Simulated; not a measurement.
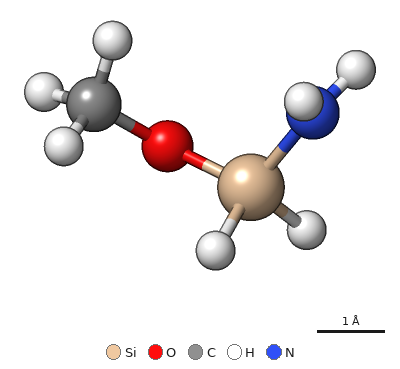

CH₇NOSi, before the relaxation. Style: ball-and-stick. Shown at a tilt.

It is one of the separated products of a reaction.

Theory: RKS PBE0-D4/def2-TZVP.

The input:
```yaml
crystal:
  periodic: [false, false, false]
  atoms:
    - {symbol: Si, position_ang: [-0.806045, -1.251304, 0.056073]}
    - {symbol: O, position_ang: [-1.275028, 0.119087, -0.720733]}
    - {symbol: C, position_ang: [-1.105822, 1.404461, -0.175331]}
    - {symbol: H, position_ang: [-1.427426, -1.278519, 1.408470]}
    - {symbol: H, position_ang: [-1.285372, -2.326043, -0.839776]}
    - {symbol: N, position_ang: [0.867660, -1.427769, 0.333923]}
    - {symbol: H, position_ang: [-1.624392, 2.121794, -0.814174]}
    - {symbol: H, position_ang: [-0.047398, 1.683753, -0.128509]}
    - {symbol: H, position_ang: [-1.528285, 1.474219, 0.835051]}
    - {symbol: H, position_ang: [1.535625, -1.647381, -0.384553]}
    - {symbol: H, position_ang: [1.302465, -1.202566, 1.211153]}
basis:
  gaussian: {orbitals: def2-TZVP}
hamiltonian: {xc: pbe0, dispersion: d4}
relax: {f_tol: 0.005, max_steps: 200}
```

Launched with:
```bash
dft run in.yaml --threads 4 --pin off --events-out ev --progress --plain --max-ram 9574MiB
```

**What does the optimiser find from here?**

Over 7 geometry steps the energy falls by 0.002 eV. The largest force component goes from 0.059 to 0.0036 eV/Å. H10 moves most after the best rigid fit: 0.062 Å. Largest moves by element: H 0.062 Å, O 0.022 Å, C 0.018 Å, Si 0.017 Å, N 0.017 Å.

Final geometry:

```xyz
11

Si   -0.8169   -1.2634    0.0603
O    -1.2923    0.1091   -0.7118
C    -1.0932    1.3920   -0.1718
H    -1.4383   -1.3001    1.4124
H    -1.2919   -2.3368   -0.8391
N     0.8569   -1.4399    0.3380
H    -1.5803    2.1208   -0.8225
H    -0.0274    1.6401   -0.1100
H    -1.5285    1.4809    0.8317
H     1.5245   -1.5880   -0.3995
H     1.2933   -1.1449    1.1939
```

The end point in the same view:

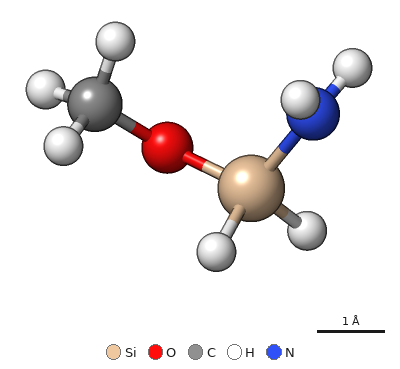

Cost: the PBE0-D4/def2-TZVP relaxation behind this (11 atoms in its input) took 18 s of wall time on 4 threads of Arm Neoverse V2. The host was shared, and the program was a development build.
